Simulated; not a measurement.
# Stack of 1T-CdCl2 under 1T-PtSe2, shifted by two thirds of the diagonal in a perpendicular field

What dipole does a perpendicular field induce in the stack of 1T-CdCl2 under 1T-PtSe2, shifted by two thirds of the diagonal, and does the gap follow? A positive field points along +c.

Program: an electronic-structure code. Level of theory: plane-wave DFT, PBE-D3(BJ), built-in PAW. Results are calculated unless marked as measured.

## 1. Starting point

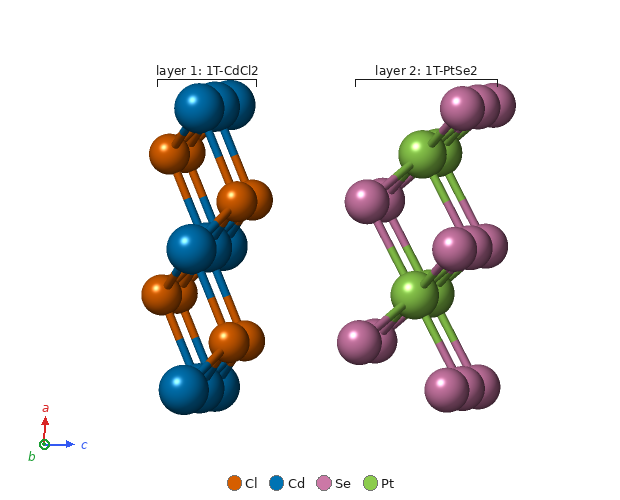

Start, viewed from the side, with the c axis across the page; chlorine orange, cadmium blue, selenium pink, platinum green. 2×2×1 cells are drawn. Bonds to atoms that aren't drawn are left out. Some periodic images of atoms are drawn too.

The cell holds 6 atoms: 2 Cl, 1 Cd, 2 Se and 1 Pt. Its edges and angles: a = 3.830 Å, b = 3.830 Å, c = 45.357 Å, α = 90.0°, β = 90.0°, γ = 120.0°. Regions: layer 1: 1T-CdCl2, 3 atoms (2 Cl and 1 Cd); layer 2: 1T-PtSe2, 3 atoms (2 Se and 1 Pt). Vacuum lies along c.

## 2. Relaxation

The starting cell is a guess, so the in-plane lattice and the atoms are relaxed first, with the slab cut off from its images along the normal.

input.yaml

```yaml
crystal:
  lattice:
    - [3.83, 0.0, 0.0]
    - [-1.915, 3.3168772965, 0.0]
    - [0.0, 0.0, 45.356572178]
  atoms:
    - { symbol: Cl, position: [0.6666666667, 0.3333333333, 0.4211076605] }
    - { symbol: Cd, position: [0.0, 0.0, 0.4408275633] }
    - { symbol: Cl, position: [0.3333333333, 0.6666666667, 0.460547466] }
    - { symbol: Se, position: [0.3333333333, 0.6666666667, 0.5288947826] }
    - { symbol: Pt, position: [0.6666666667, 0.3333333333, 0.553893561] }
    - { symbol: Se, position: [0.0, 0.0, 0.5788923395] }
  periodic: [true, true, false]
kpoints:
  mp_grid: { grid: [12, 12, 1] }
hamiltonian:
  xc: pbe
  dispersion: d3bj
scf:
  occupations: { method: fermi_dirac, width: 0.05 }
  convergence: { dr2_threshold: 1.0e-09 }
relax:
  f_tol: 0.004
  max_steps: 90
  cell: {}
output:
  write_potential: true
  write_density: true
  volumetric_format: npy
```

Launch:

```sh
dft run input.yaml --threads 2 --pin off --max-ram 4096MiB --backend cpu --events-out ev --progress --plain --runs-dir out
```

Numbers of over 12 decimals in the logs are rounded to 6 here.

Output:

```text
Warning: relax.cell: scf.convergence.dr2_threshold = 1e-9 eV is looser than the 2.03840373688e-10 eV advised for a relaxation that steers and ends on the stress (1e-10 eV for each atom of the cell: 6, times the square of relax.cell.stress_2d_tol = 0.05 N/m over 17.2 Å (the atoms' height at the walk's start and 5 Å past either face), 2.914e-2 GPa, over a crystal's default 0.05). What an SCF threshold leaves in a stress goes as its square root, and in the free energy as the threshold itself, and one threshold admits the most on a small cell: [figures from the program's tests cut] Set scf.convergence.dr2_threshold to 2.03840373688e-10 eV or tighter. [rest of the remark cut]
Engine: dft, x86_64-unknown-linux-gnu
Pseudopotentials: kind: paw
Pseudopotential: Cl, paw, valence charge 7, recommended cutoff 420 eV (normal), Cl.paw
Pseudopotential: Cd, paw, valence charge 20, recommended cutoff 420 eV (normal), Cd.paw
Pseudopotential: Se, paw, valence charge 16, recommended cutoff 420 eV (normal), Se.paw
Pseudopotential: Pt, paw, valence charge 18, recommended cutoff 420 eV (normal), Pt.paw
Functional definition: PBE
  parameter kappa = 0.804
  parameter beta = 0.066725
  exchange = pbe_x(kappa = kappa, mu = beta*pi^2/3)
  correlation = pbe_c(beta = beta)
Crystal: 6 atoms, lattice volume = 576.194 Å³
Basis set: ecut = 420 eV, 11215 PW (Γ), exchange–correlation on 54×54×640 points (8 copies of the dense FFT grid, shifted against one another)
Bands: 51, of which v1, the nominal top of the filled ones, is band 42 counted from 1 (41 counted from 0)
Symmetry: 6 space group operations
Space group: P3m1 (ITA 156), of the structure as read, at distance tolerance 8.3e-5 Å
k-points: 19 of 144 (time reversal used)
Non-local potential: Cl, projectors of the file, l = 0: 2, l = 1: 2, l = 2: 2
Non-local potential: Cd, projectors of the file, l = 0: 3, l = 1: 2, l = 2: 2, l = 3: 1
Non-local potential: Se, projectors of the file, l = 0: 2, l = 1: 2, l = 2: 3, l = 3: 1
Non-local potential: Pt, projectors of the file, l = 0: 3, l = 1: 2, l = 2: 2, l = 3: 1
PAW form: soft (Blöchl's): semilocal exchange-correlation on the pseudo side does not see the compensation charge
PAW one-centre angular grid: Cl, 110 points (default); XC on 64 Gauss nodes
PAW one-centre angular grid: Cd, 590 points (default); XC on 64 Gauss nodes
PAW one-centre angular grid: Se, 590 points (default); XC on 64 Gauss nodes
PAW one-centre angular grid: Pt, 590 points (default); XC on 64 Gauss nodes
Initial density: superposition of atomic densities (neutral atoms: chi_scale 0, normalization atom), corrected by the library's trained network
Initial wavefunctions: pseudopotential atomic-orbital guess
Functional: x = pbe(κ = 0.804, μ = 0.219515), c = pbe(β = 0.066725)
SCF iter   1: F=—  HF=-33877.911092 eV  |F-HF|=—  |Δ(HF+E_count)|=         —  Δρ=1.41e-3  dr2=2.91e-2  ethr=1.77e-3  ⟨swp⟩=14.4  Hψ=6024  notcnv=0  defer=26
preconditioner: auto → Resta (q_TF=auto, 1.979 Å⁻¹)  ε∞=1.9  [insulator: Δε(μ)=0.911 eV  Ē_g=11.502 eV  σ=0.050 eV  W_gap=1.00  n_scr=82 (ndim 8)  ℏωp=10.7 eV  f_vac=0.768  D(μ)=0.00/eV (n_scr^D=0)  ε∞_Penn≈1.9  vacuum switching on, ρ_ref=9.6e-3 e/Å³]
SCF iter   2: F=—  HF=-33877.909694 eV  |F-HF|=—  |Δ(HF+E_count)|=   1.40e-3  Δρ=1.03e-3  dr2=2.49e-2  ethr=3.47e-5  ⟨swp⟩=3.7  Hψ=2538  notcnv=0  defer=55
SCF iter   3: F=—  HF=-33877.908910 eV  |F-HF|=—  |Δ(HF+E_count)|=   7.84e-4  Δρ=6.47e-4  dr2=1.85e-2  ethr=2.96e-5  ⟨swp⟩=2.9  Hψ=1458  notcnv=0  defer=55
SCF iter   4: F=—  HF=-33877.907180 eV  |F-HF|=—  |Δ(HF+E_count)|=   1.73e-3  Δρ=2.60e-4  dr2=8.57e-4  ethr=2.20e-5  ⟨swp⟩=2.6  Hψ=1351  notcnv=0  defer=55
SCF iter   5: F=—  HF=-33877.907233 eV  |F-HF|=—  |Δ(HF+E_count)|=   5.29e-5  Δρ=1.20e-4  dr2=8.32e-5  ethr=1.02e-6  ⟨swp⟩=3.1  Hψ=1802  notcnv=0  defer=53
SCF iter   6: F=—  HF=-33877.907265 eV  |F-HF|=—  |Δ(HF+E_count)|=   3.19e-5  Δρ=3.92e-5  dr2=6.95e-6  ethr=9.90e-8  ⟨swp⟩=3.0  Hψ=1848  notcnv=0  defer=53
SCF iter   7: F=—  HF=-33877.907395 eV  |F-HF|=—  |Δ(HF+E_count)|=   1.30e-4  Δρ=1.57e-5  dr2=1.11e-6  ethr=8.27e-9  ⟨swp⟩=2.9  Hψ=1853  notcnv=0  defer=54
SCF iter   8: F=—  HF=-33877.907396 eV  |F-HF|=—  |Δ(HF+E_count)|=   1.11e-6  Δρ=4.79e-6  dr2=1.26e-7  ethr=1.32e-9  ⟨swp⟩=3.2  Hψ=1743  notcnv=0  defer=54
SCF iter   9: F=—  HF=-33877.907396 eV  |F-HF|=—  |Δ(HF+E_count)|=   2.00e-7  Δρ=1.27e-6  dr2=9.03e-9  ethr=1.51e-10  ⟨swp⟩=2.8  Hψ=1804  notcnv=0  defer=54
SCF iter  10: F=—  HF=-33877.907396 eV  |F-HF|=—  |Δ(HF+E_count)|=   2.78e-8  Δρ=4.98e-7  dr2=1.50e-9  ethr=1.07e-11  ⟨swp⟩=3.1  Hψ=2060  notcnv=0  defer=54
SCF iter  11: F=-33877.907396 eV  HF=-33877.907396 eV  |F-HF|=1.75e-10  |Δ(HF+E_count)|=   7.65e-9  Δρ=1.11e-7  dr2=1.18e-10  ethr=1.19e-12  ⟨swp⟩=11.8  Hψ=6793  notcnv=0
SCF 1 converged in 11 iterations: F = -33877.907396 eV  dr2 = 1.18e-10
  greatest PAW one-centre occupation: 1.000 electrons in one spin orbital (limit 2), on the Cd atom at site 1 (counted from 0), in its partial waves of l = 0
relax step   1: F+E_penalty+E_count = -33877.90739634 eV  Δ(F+E_penalty+E_count) = +0.000e0 eV  max|allowed force component| = 4.665e0 eV/Å  Δτ_max = 0.0000 Å  P = +18.885 N/m  Ω = 576.194 Å³  fix = [c, alpha, beta]  reactions: c +0.000 N/m  (11 SCF iters, accepted)
Crystal: 6 atoms, lattice volume = 585.557 Å³
Basis set: ecut = 420 eV, 11503 PW (Γ), exchange–correlation on 54×54×640 points (8 copies of the dense FFT grid, shifted against one another)
Initial density: handed on by an earlier stage of this run
Initial wavefunctions: those handed on with the density
iter 1 solved again at ethr=1.08e-4 eV; its pass at ethr=3.10e-3 eV (dr2=9.06e-2 eV) is discarded
SCF iter   1: F=—  HF=-33879.355651 eV  |F-HF|=—  |Δ(HF+E_count)|=         —  Δρ=3.18e-3  dr2=9.06e-2  ethr=1.08e-4  ⟨swp⟩=4.7  Hψ=5909  notcnv=0  defer=1
preconditioner: auto → Resta (q_TF=auto, 1.974 Å⁻¹)  ε∞=1.9  [insulator: Δε(μ)=0.859 eV  Ē_g=11.271 eV  σ=0.050 eV  W_gap=1.00  n_scr=82 (ndim 8)  ℏωp=10.6 eV  f_vac=0.763  D(μ)=0.00/eV (n_scr^D=0)  ε∞_Penn≈1.9  vacuum switching on, ρ_ref=9.2e-3 e/Å³]
SCF iter   2: F=—  HF=-33879.345526 eV  |F-HF|=—  |Δ(HF+E_count)|=   1.01e-2  Δρ=2.14e-3  dr2=9.11e-2  ethr=1.08e-4  ⟨swp⟩=4.6  Hψ=2063  notcnv=0  defer=22
SCF iter   3: F=—  HF=-33879.340671 eV  |F-HF|=—  |Δ(HF+E_count)|=   4.86e-3  Δρ=1.42e-3  dr2=5.18e-2  ethr=1.08e-4  ⟨swp⟩=3.4  Hψ=1388  notcnv=0  defer=40
SCF iter   4: F=—  HF=-33879.336736 eV  |F-HF|=—  |Δ(HF+E_count)|=   3.93e-3  Δρ=8.23e-4  dr2=6.83e-3  ethr=6.17e-5  ⟨swp⟩=2.0  Hψ=1107  notcnv=0  defer=48
[...]
relax step   6: F+E_penalty+E_count = -33880.57513400 eV  Δ(F+E_penalty+E_count) = -1.380e-1 eV  max|allowed force component| = 1.904e-1 eV/Å  Δτ_max = 0.1988 Å  P = -1.061 N/m  Ω = 565.766 Å³  energy of the carried Pulay correction = +5.226e-4 eV  fix = [c, alpha, beta]  reactions: c -0.000 N/m  (13 SCF iters, accepted)
relax step   7: F+E_penalty+E_count = -33880.63211097 eV  Δ(F+E_penalty+E_count) = -5.698e-2 eV  max|allowed force component| = 1.174e-1 eV/Å  Δτ_max = 0.1666 Å  P = -0.111 N/m  Ω = 553.656 Å³  energy of the carried Pulay correction = +1.142e-3 eV  fix = [c, alpha, beta]  reactions: c -0.000 N/m  (12 SCF iters, accepted)
relax step   8: F+E_penalty+E_count = -33880.64128327 eV  Δ(F+E_penalty+E_count) = -9.172e-3 eV  max|allowed force component| = 5.524e-2 eV/Å  Δτ_max = 0.0904 Å  P = +0.096 N/m  Ω = 552.870 Å³  energy of the carried Pulay correction = +1.182e-3 eV  fix = [c, alpha, beta]  reactions: c +0.000 N/m  (12 SCF iters, accepted)
relax step   9: F+E_penalty+E_count = -33880.64176810 eV  Δ(F+E_penalty+E_count) = -4.848e-4 eV  max|allowed force component| = 2.358e-2 eV/Å  Δτ_max = 0.0259 Å  P = -0.120 N/m  Ω = 552.961 Å³  energy of the carried Pulay correction = +1.178e-3 eV  fix = [c, alpha, beta]  reactions: c -0.000 N/m  (10 SCF iters, accepted)
relax step  10: F+E_penalty+E_count = -33880.64188066 eV  Δ(F+E_penalty+E_count) = -1.126e-4 eV  max|allowed force component| = 8.124e-4 eV/Å  Δτ_max = 0.0053 Å  P = -0.007 N/m  Ω = 552.433 Å³  energy of the carried Pulay correction = +1.205e-3 eV  fix = [c, alpha, beta]  reactions: c -0.000 N/m  (8 SCF iters, accepted)
Initial wavefunctions: pseudopotential atomic-orbital guess (no wavefunctions were taken with the density)
iter 1 solved again at ethr=2.19e-6 eV; its pass at ethr=3.10e-3 eV (dr2=1.84e-3 eV) is discarded
SCF iter   1: F=—  HF=-33880.640686 eV  |F-HF|=—  |Δ(HF+E_count)|=         —  Δρ=4.01e-5  dr2=1.46e-6  ethr=2.19e-6  ⟨swp⟩=5.1  Hψ=9762  notcnv=0
eigensolver tolerance schedule: the retry pair's looser diagonalisation over-reported the residual by 1261.09 of it (diagonalisation noise at 8.37 of the residual, at the tolerance the schedule requests for it); recorded, not acted on — ethr = c·dr2/N_el stays at c = 1.0e-1
preconditioner: auto → Resta (q_TF=auto, 1.993 Å⁻¹)  ε∞=2.0  [insulator: Δε(μ)=1.407 eV  Ē_g=11.057 eV  σ=0.050 eV  W_gap=1.00  n_scr=70 (ndim 8)  ℏωp=10.9 eV  f_vac=0.732  D(μ)=0.00/eV (n_scr^D=0)  ε∞_Penn≈2.0  vacuum switching on, ρ_ref=8.9e-3 e/Å³]
SCF iter   2: F=—  HF=-33880.640790 eV  |F-HF|=—  |Δ(HF+E_count)|=   1.04e-4  Δρ=1.88e-5  dr2=3.49e-7  ethr=1.74e-9  ⟨swp⟩=4.4  Hψ=2890  notcnv=0
SCF iter   3: F=—  HF=-33880.640790 eV  |F-HF|=—  |Δ(HF+E_count)|=   3.02e-7  Δρ=4.87e-6  dr2=6.88e-8  ethr=4.16e-10  ⟨swp⟩=2.6  Hψ=1779  notcnv=0
SCF iter   4: F=—  HF=-33880.640790 eV  |F-HF|=—  |Δ(HF+E_count)|=   1.84e-8  Δρ=2.46e-6  dr2=6.42e-8  ethr=8.19e-11  ⟨swp⟩=3.0  Hψ=2121  notcnv=0
SCF iter   5: F=—  HF=-33880.640790 eV  |F-HF|=—  |Δ(HF+E_count)|=   8.22e-9  Δρ=7.06e-7  dr2=6.32e-9  ethr=7.65e-11  ⟨swp⟩=2.9  Hψ=1282  notcnv=0
SCF iter   6: F=—  HF=-33880.640790 eV  |F-HF|=—  |Δ(HF+E_count)|=  1.09e-10  Δρ=3.93e-7  dr2=1.08e-9  ethr=7.52e-12  ⟨swp⟩=3.0  Hψ=1558  notcnv=0
SCF iter   7: F=-33880.640790 eV  HF=-33880.640790 eV  |F-HF|=2.04e-10  |Δ(HF+E_count)|=  1.53e-10  Δρ=1.77e-7  dr2=1.06e-10  ethr=1.19e-12  ⟨swp⟩=18.3  Hψ=7000  notcnv=0
SCF 11 converged in 7 iterations: F = -33880.640790 eV  dr2 = 1.06e-10
relax step  11: F+E_penalty+E_count = -33880.64079016 eV  Δ(F+E_penalty+E_count) = +1.090e-3 eV  max|allowed force component| = 9.142e-4 eV/Å  Δτ_max = 0.0000 Å  P = -0.009 N/m  Ω = 552.433 Å³  fix = [c, alpha, beta]  reactions: c -0.000 N/m  stress off target by 9.30e-3 N/m on what of the cell is left free  SCF on the basis re-selected at this cell (its energy is not comparable with the rows above)  (7 SCF iters)
basis re-selected at this cell: Δ(F+E_penalty+E_count) = +1.090e-3 eV, ΔP = -0.003 N/m vs the last step (what re-selecting the basis moved, of the pressure what is left beyond the Pulay correction that the steps carried, after the strain that the cell walked since its last selection, with what the two solves' SCF thresholds leave and, on support functions, any second-order correction that the steps lacked; it is no m [...]
WARN: The output density's exchange-correlation potential varies sharply where the density is thin. Do not read a vacuum level from v_tot or v_xc, or from such a field of the output density. On a cell that repeats whose density bears no net charge and no dipole along the vacuum's axis use v_es (v_loc + v_h of the components); under efield.dipole_correction with no amplitude use v_es + v_field, which holds any externa [...]
SCF converged after 7 iterations
Free energy (F): -33880.640790 eV
Harris-Foulkes:  -33880.640790 eV  (|F-HF|=2.04e-10)
Internal energy: -33880.640790 eV  (E = F + TS)
E sigma→0 (E₀):  -33880.640790 eV
Entropy (-TS):   -0.000000 eV (-0.000 meV/atom)
Fermi energy:    -4.971147 eV
--- Per-component energies (eV) ---
  E_band       = -2815.167677
  E_kinetic    = 1699.738498
  E_local      = -407646.958151  (includes V_loc(G=0)·N_el)
  E_nonlocal   = -898.353335
  E_hartree    = 202691.565532
  E_xc         = -859.832583
  E_vxc        = -963.043168  (∫ρ·V_xc dr)
  E_paw        = -18681.329449  (= ΣΔE_a)
  E_vpaw       = -389.683426  (= ΣTr[D̂ρ^β])
  E_aug_tail   = -0.000804  (compensation charges beyond the density's cutoff)
  E_ewald      = 189816.124600
  E_disp       = -1.595098  (pairwise vdW)
  E_smearing   = -0.000000  (= −TS)
  E_closure    = 0.000000  (closes the sum)
  Σ components = -33880.640790   (vs F -33880.640790, Δ=0.00e0)
--- Forces (eV/Å), atoms counted from 1 ---
  atom   1  Cl     0.00000000    -0.00000000     0.00037846
  atom   2  Cd     0.00000000     0.00000000    -0.00066730
  atom   3  Cl     0.00000000     0.00000000    -0.00071374
  atom   4  Se    -0.00000000     0.00000000     0.00023765
  atom   5  Pt     0.00000000    -0.00000000    -0.00014995
  atom   6  Se    -0.00000000    -0.00000000     0.00091403
  max |Σ_I F_I| component: 8.56e-7 eV/Å
--- 2D stress c σ (N/m, compression-positive) ---
       -0.009302       0.000000      -0.000000
        0.000000      -0.009302       0.000000
       -0.000000       0.000000      -0.000000
  P = ½ c Tr σ = -0.0093 N/m
--- Band table (eV; the first three rows and the last of 19) ---
  k-point 0: bands = [... 38 lower, -6.8722, -6.2225, -5.7401, -5.7401, -3.8574, -2.7517, -2.7517, -1.5962, ... 5 higher]
  k-point 1: bands = [... 38 lower, -7.1383, -6.0929, -5.7615, -5.7382, -3.6645, -3.2342, -2.8624, -1.3290, ... 5 higher]
  k-point 2: bands = [... 38 lower, -7.6076, -5.8973, -5.8135, -5.8086, -4.0483, -3.2439, -3.0613, -0.7482, ... 5 higher]
  k-point 18: bands = [... 38 lower, -8.1939, -7.8728, -6.6677, -6.6421, -3.9014, -3.8840, -2.6025, 0.1204, ... 5 higher]
  the weakly bound empty levels are not read free of the cell's end (no_gap_told)
--- Relaxed structure (10 steps of the walk, 10 accepted, 1 SCFs on fresh bases) ---
  F+E_penalty+E_count = -33880.64079016 eV   max|allowed force component| = 9.142e-4 eV/Å   (the final SCF, on the basis selected at the relaxed cell)
  cell:  # Å, volume = 552.4326 Å³
    - [3.750198, 0, 0]
    - [-1.875099, 3.247767, 0]
    - [0, 0, 45.356572178]
  atoms:
    - { symbol: Cl, position: [0.666667, 0.333333, 0.393283] }
    - { symbol: Cd, position: [-2.5128089457476347e-17, 0, 0.426494] }
    - { symbol: Cl, position: [0.333333, 0.666667, 0.459651] }
    - { symbol: Se, position: [0.333333, 0.666667, 0.539621] }
    - { symbol: Pt, position: [0.666667, 0.333333, 0.568224] }
    - { symbol: Se, position: [3.155181025034682e-17, 0, 0.596891] }
```

Run time: 12 min. Hardware: 2 threads of Intel Xeon at 2.50GHz (Skylake/Cascade Lake), shared host; peak memory 1.1 GiB; 22 min of CPU time.

Step by step:

```csv
step,energy less that of the first step (eV),largest force component (eV/Å),volume (Å³)
1,0.0000,4.6653,576.19
2,-1.4293,2.6544,585.56
3,-1.9963,1.4618,588.62
4,-2.3181,0.7178,587.17
5,-2.5298,0.2831,579.49
6,-2.6677,0.1904,565.77
7,-2.7247,0.1174,553.66
8,-2.7339,0.0552,552.87
9,-2.7344,0.0236,552.96
10,-2.7345,0.0008,552.43
11*,-2.7334,0.0009,552.43
```

Relaxation steps marked * repeat the geometry before them on a plane-wave basis chosen anew for their cell, so energy and pressure can jump there.

The run keeps the 6 symmetry operations that it works with, so distortions that break them were not tested.

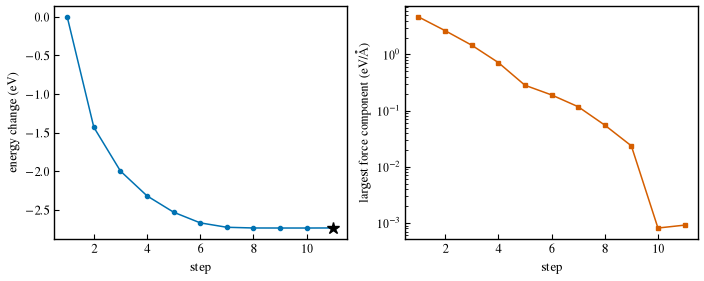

Energy and largest force along the relaxation. Stars mark steps on a basis chosen anew.

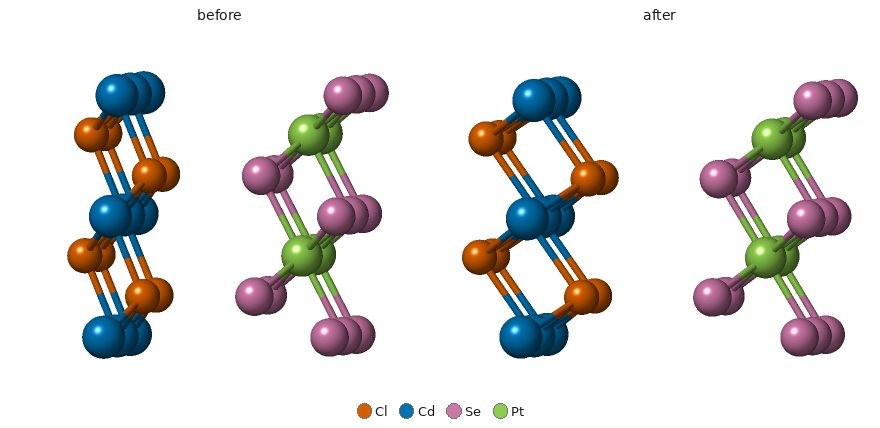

Before and after, at one scale. Bonds to atoms that aren't drawn are left out.

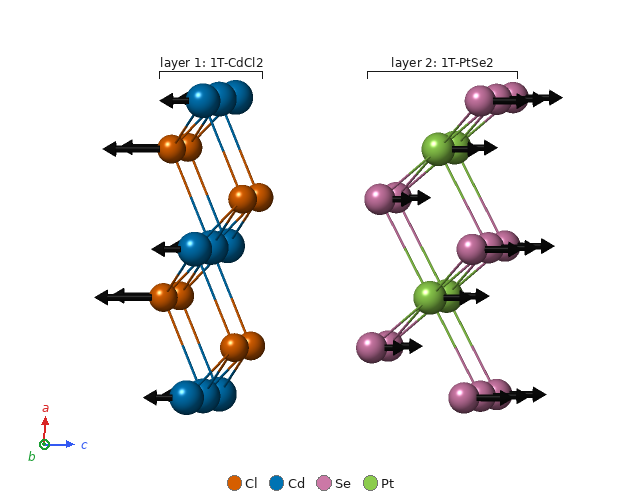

Displacements in the relaxation, scaled, measured against the changing cell; the longest in the cell stands for 1.26 Å. Bonds to atoms that aren't drawn are left out. 2×2×1 cells are drawn. Some periodic images of atoms are drawn too.

```csv
cell as run,before,after,change
a (Å),3.830,3.750,-2.1 %
b (Å),3.830,3.750,-2.1 %
```

The atoms that moved most (Å, along periodic axes as changes of fractional coordinates times the final cell, across vacuum about the mean position):

```csv
atom,dx,dy,dz,length
Cl1,0.000,0.000,-1.262,1.262
Se6,0.000,0.000,0.816,0.816
Cd2,0.000,0.000,-0.650,0.650
Pt5,0.000,0.000,0.650,0.650
Se4,0.000,0.000,0.486,0.486
Cl3,0.000,0.000,-0.041,0.041
```

The relaxed structure:

```xyz
6
Lattice="3.7502 0.0000 0.0000 -1.8751 3.2478 0.0000 0.0000 0.0000 45.3566" Properties=species:S:1:pos:R:3
Cl    1.8751    1.0826   17.8380
Cd    0.0000    0.0000   19.3443
Cl    0.0000    2.1652   20.8482
Se    0.0000    2.1652   24.4753
Pt    1.8751    1.0826   25.7727
Se    0.0000    0.0000   27.0729
```

The lattice constant a goes from 3.830 to 3.750 Å.

(Continued in part 2 of 2.)

[Logs are printed without paths, hosts, clocks, repeated set-up lines and the standing remarks that a program may print on its own settings, such as how far it seeks lower states.]

[Hosts, paths, dates, database ids (printed as entryN), source tags and the programs' standing remarks are cut or masked in the printed files.]

[Maps of the electrostatic potential energy from the program leave out the sawtooth potential of an applied field or a dipole correction, so their vacuum need not be flat; planar profiles and work functions include it.]
